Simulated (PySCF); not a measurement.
NMR shielding calculation of C₆H₁₃OP

System: C₆H₁₃OP.
Method: GIAO PBE0/pcSseg-1 NMR shielding, non-relativistic, gas phase (PySCF 2.14.0).

The geometry comes from this level: PBE0-D3(BJ)/def2-SVP. Figures and captions count atoms from 1; the log counts them from 0 in places.

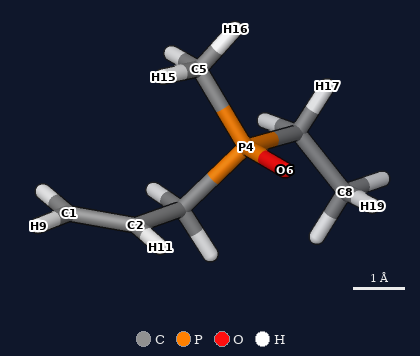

The structure (stick view, seen at a tilt; atoms are numbered from 1 in the order of the input). Bond lengths as drawn: C–C 1.33 to 1.52 Å, C–H 1.09 to 1.10 Å, C–P 1.81 to 1.84 Å and O–P 1.50 Å.

### Input
```
{"job": {"kind": "nmr", "xc": "PBE0", "basis": "pcSseg-1"}, "charge": 0, "multiplicity": 1}
C     -3.285663    -0.148417    -0.163928
C     -2.140588    -0.812243     0.006029
C     -0.843519    -0.459076    -0.641924
P      0.416442    -0.031665     0.627321
C     -0.143950     1.547497     1.322637
O      0.607325    -1.123283     1.638519
C      1.932856     0.366463    -0.310902
C      2.600992    -0.882964    -0.866947
H     -4.201092    -0.442842     0.355275
H     -3.352797     0.711896    -0.838000
H     -2.100427    -1.663898     0.694791
H     -0.950441     0.365785    -1.365233
H     -0.429160    -1.333326    -1.173550
H     -0.251637     2.323471     0.550402
H     -1.113452     1.385972     1.815163
H      0.584132     1.874854     2.078645
H      2.598674     0.870916     0.409779
H      1.695731     1.102628    -1.097666
H      2.710262    -1.635345    -0.072177
H      3.597913    -0.654477    -1.272051
H      2.010889    -1.335424    -1.678799
```

The first line tells a small driver script what to run in PySCF; the rest is the geometry in Å.

Run as:
```bash
OMP_NUM_THREADS=1 python <driver script> task.json out
```

### Output
```
coarse grid: 17288 points
cycle   1  E = -652.2501826883  dE =  8.888e-01  |g| = 9.644e-01  |ddm| = 4.007e+00
cycle   2  E = -651.6284455915  dE =  6.217e-01  |g| = 1.970e+00  |ddm| = 4.022e+00
cycle   3  E = -652.4271254778  dE = -7.987e-01  |g| = 2.582e-01  |ddm| = 3.358e+00
cycle   4  E = -652.4421839072  dE = -1.506e-02  |g| = 7.372e-02  |ddm| = 2.944e-01
cycle   5  E = -652.4434771453  dE = -1.293e-03  |g| = 9.014e-03  |ddm| = 5.639e-02
cycle   6  E = -652.4434901110  dE = -1.297e-05  |g| = 5.285e-03  |ddm| = 1.177e-02
cycle   7  E = -652.4434967008  dE = -6.590e-06  |g| = 1.367e-03  |ddm| = 4.861e-03
final grid: 160224 points
cycle   8  E = -652.5028674379  dE = -3.072e-05  |g| = 1.204e-02  |ddm| = 3.104e-02
cycle   9  E = -652.5028242713  dE =  4.317e-05  |g| = 1.903e-02  |ddm| = 2.779e-02
cycle  10  E = -652.5028983602  dE = -7.409e-05  |g| = 3.250e-03  |ddm| = 2.016e-02
cycle  11  E = -652.5029004378  dE = -2.078e-06  |g| = 1.723e-04  |ddm| = 3.040e-03
cycle  12  E = -652.5029004405  dE = -2.642e-09  |g| = 1.415e-04  |ddm| = 3.007e-04
cycle  13  E = -652.5029004454  dE = -4.961e-09  |g| = 3.700e-05  |ddm| = 1.416e-04
cycle  14  E = -652.5029004458  dE = -3.342e-10  |g| = 7.377e-06  |ddm| = 3.728e-05
```

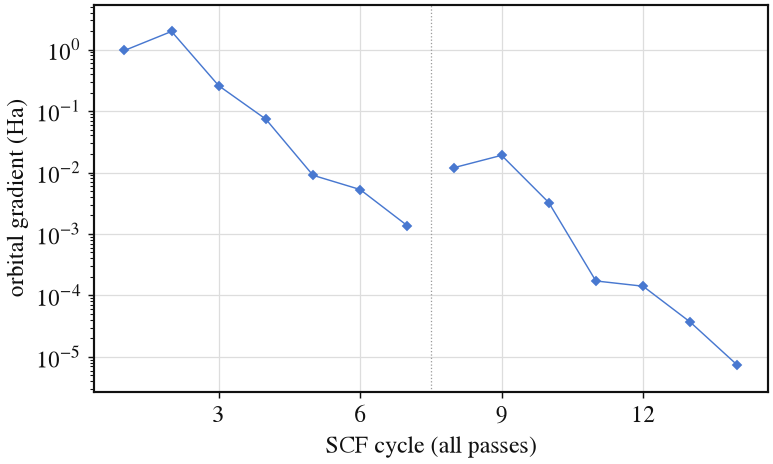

Convergence of the self-consistent field: orbital gradient against the SCF cycle. The dotted line marks the change from a coarse to the final integration grid. The first 7 cycles use a coarse grid, the final grid takes over at cycle 8, and the field converges after 14 cycles in all.

```
converged SCF energy = -652.5029004458

GIAO shielding tensors (ppm)
atom      isotropic    diamagn.    paramagn.     s11        s22        s33       span
  0 C       58.969     254.206    -195.237    -56.148     79.956    153.099    209.246
  1 C       43.284     256.223    -212.939    -79.871     45.380    164.341    244.212
  2 C      145.552     259.121    -113.569    126.404    153.575    156.677     30.273
  3 P      300.298     967.637    -667.339    223.282    228.199    449.412    226.130
  4 C      169.235     258.762     -89.527    151.994    167.247    188.463     36.468
  5 O      238.887     396.873    -157.986    124.272    280.876    311.512    187.240
  6 C      157.323     259.129    -101.806    146.428    152.550    172.992     26.564
  7 C      178.083     246.394     -68.311    171.887    176.310    186.051     14.165
  8 H       25.748      27.740      -1.992     22.615     24.745     29.884      7.269
  9 H       25.972      31.464      -5.492     22.082     25.357     30.479      8.396
 10 H       24.919      31.201      -6.281     22.091     23.922     28.744      6.652
 11 H       29.751      35.725      -5.973     26.434     29.380     33.440      7.006
 12 H       28.505      33.996      -5.491     24.070     29.193     32.252      8.181
 13 H       30.785      33.305      -2.520     27.469     28.189     36.698      9.229
 14 H       29.496      31.979      -2.483     24.953     28.879     34.656      9.704
 15 H       30.191      30.749      -0.558     26.560     27.913     36.100      9.541
 16 H       29.836      32.186      -2.351     24.913     29.647     34.947     10.033
 17 H       30.316      34.335      -4.019     26.517     29.485     34.947      8.430
 18 H       29.525      29.183       0.343     24.405     29.026     35.145     10.740
 19 H       30.134      27.047       3.086     25.051     27.326     38.024     12.973
 20 H       30.474      30.552      -0.078     25.372     29.649     36.401     11.028
```

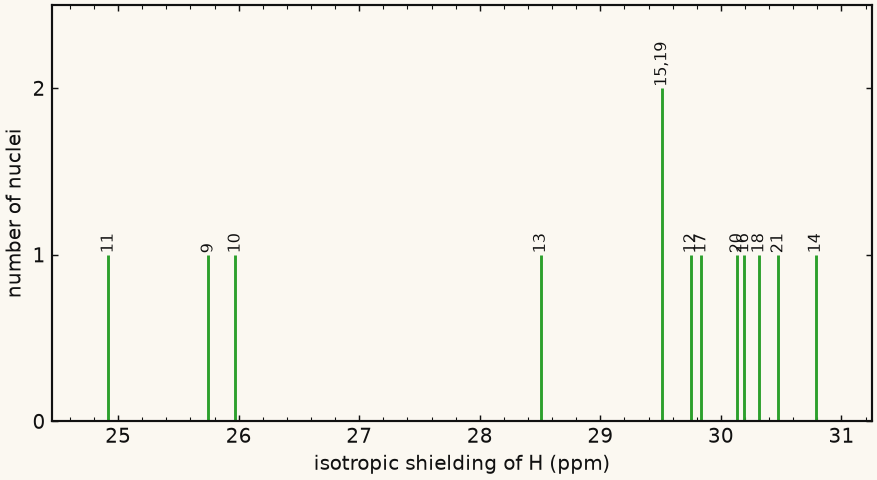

Isotropic shieldings of the hydrogen nuclei in this fixed geometry, labelled by atom number; shielding grows to the right, so chemical shift grows to the left. The least shielded is H11 (24.9 ppm), the most shielded H14 (30.8 ppm).

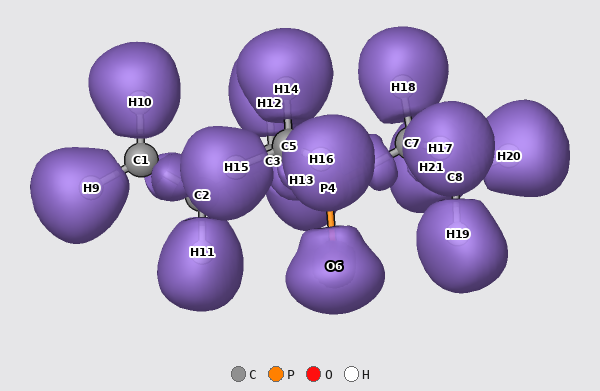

Isosurface of the ELF at 0.75 (purple), seen from the side. Core shells and regions of very low density are left out. Profiles from the grid: C–C (1.33 Å): the ELF peaks at about 0.95 between the atoms (a double or triple bond). P–O (1.50 Å): the ELF peaks at about 0.80 between the atoms (a polar covalent bond).

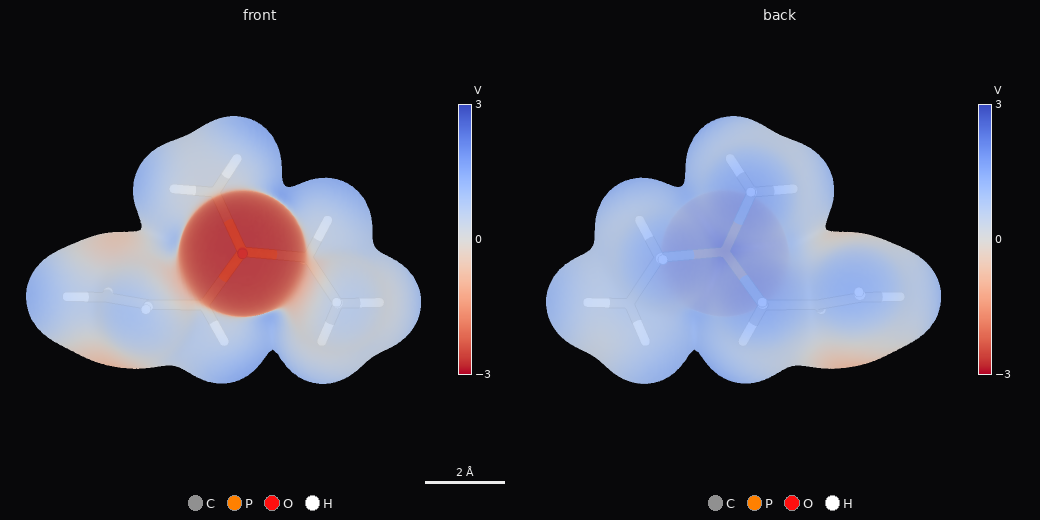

The molecular electrostatic potential painted on the density surface at 0.004 e/bohr³, seen face on and from behind; red is negative and blue positive. A positive charge is drawn to the negative regions and a negative charge to the positive ones.

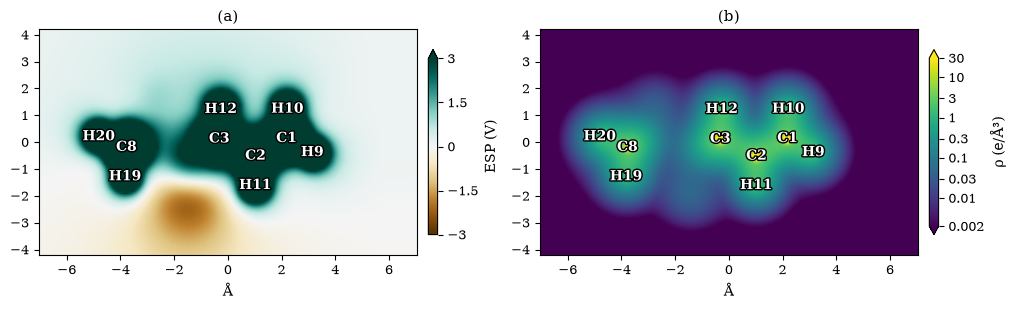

(a) electrostatic potential; (b) electron density on the plane of atoms C2, C3 and H12. The section cuts through C and H sites. C–C (1.33 Å): ρ is about 2.3 e/Å³ halfway. C–H (1.09 Å): ρ at the midpoint is about 2 e/Å³.

### Results in brief

- outcome: converged
- total energy: −652.502900 hartree
- HOMO: −7.14 eV
- LUMO: 0.03 eV
- dipole moment: 4.01 D
- isotropic shielding, C: 43.3 to 178.1 ppm
- isotropic shielding, P: 300.3 ppm
- isotropic shielding, O: 238.9 ppm
- isotropic shielding, H: 24.9 to 30.8 ppm
- hardware: 1 CPU thread, shared host
- wall time: 44 s
- peak memory: 0.98 GiB

Hardware: one thread of Arm Neoverse V2. The machine was shared with other jobs.
